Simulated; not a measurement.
# Work function of Rh(110) under C

r²SCAN in the unnamed code; the work function is that of the covered face.

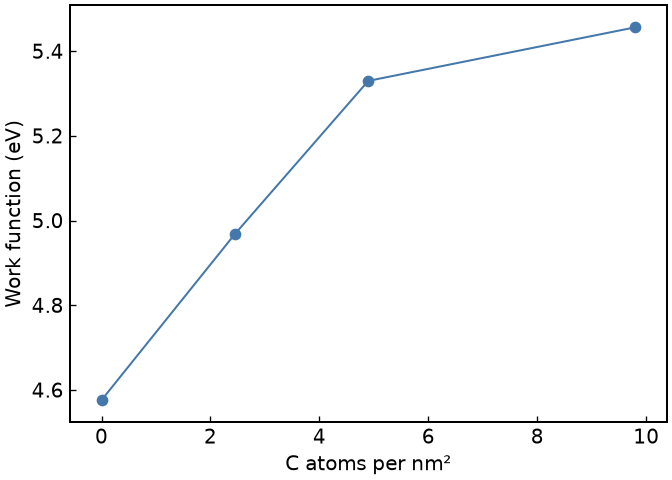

The clean face has 4.58 eV. With C the work function rises to 5.46 eV at 9.8 per nm², the densest layer that was run. C was placed in hollows in every run. Whether layers this dense form on the real surface, or with other sites, isn't tested.

Values given without a source come from calculations.

Measured cost of this study's runs, whether or not they are used above (unnamed code, r2SCAN, cutoff 500 eV), all on 4 threads of Arm Neoverse V1, shared host:

| run | formula | atoms | k-mesh | wall time |
| --- | --- | --- | --- | --- |
| relaxation of atoms | Rh | 5 | 8×11×1 | 1.8 min |
| relaxation of atoms and DOS | Rh20C | 21 | 4×6×1 | 25 min |
| relaxation of atoms and DOS | Rh10C | 22 | 4×6×1 | 20 min |
| relaxation of atoms | Rh5C | 6 | 8×11×1 | 2.8 min |
